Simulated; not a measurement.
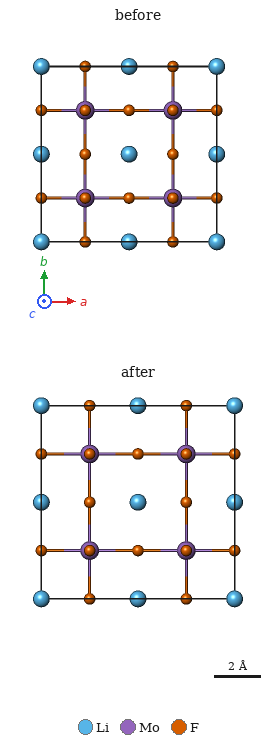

The structure of crystalline LiMo2F6 (a generated structure, set up in Fm-3m) (coarse preliminary run) before (top) and after (bottom) a relaxation, at one scale.

A ball-and-stick model of the conventional cell (4 times the calculation's cell), seen along the c axis. Lengths and directions refer to the drawn axes.

All numbers below come from an electronic-structure code, DFT PBE, scalar-relativistic, plane waves, PAW. (plane-wave cutoff 420 eV; k-point mesh 4 × 4 × 4; occupations gaussian; smearing width 0.1 eV; collinear spin; cell and atoms relaxed; force threshold 0.04 eV/Å; at most 70 steps)

Describe what moved and what it gained.

The atoms keep their places relative to the cell (all moves are under 0.005 Å). The drawn cell changes as follows: a = b = c 7.628 → 8.403 Å (+10.2 %); the volume changes by +33.7 %. Some distances before and after: F–Mo 1.907 → 2.101 Å. The space group stays Fm-3m (No. 225). Over 5 accepted moves (7 points after the start) the energy falls by 3.814 eV per cell of the calculation. All forces vanish by symmetry, so only the cell relaxes. Pressure: 41.66 GPa at the start and −0.03 GPa at the end. At 2 points the geometry stayed and the basis and grid were re-selected for the new cell (energy shift of 0.450 eV per cell of the calculation at most each time).

The PBE cell relaxation behind this (9 atoms in its input) took 1.7 min on one thread of Arm Neoverse N1, with a peak memory of 0.46 GiB. The command was `dft run input.yaml --threads 1 --pin off --max-ram 2560MiB --backend cpu --events-out ev --progress --plain --runs-dir out`. The host was shared with other jobs. The program was a development build.
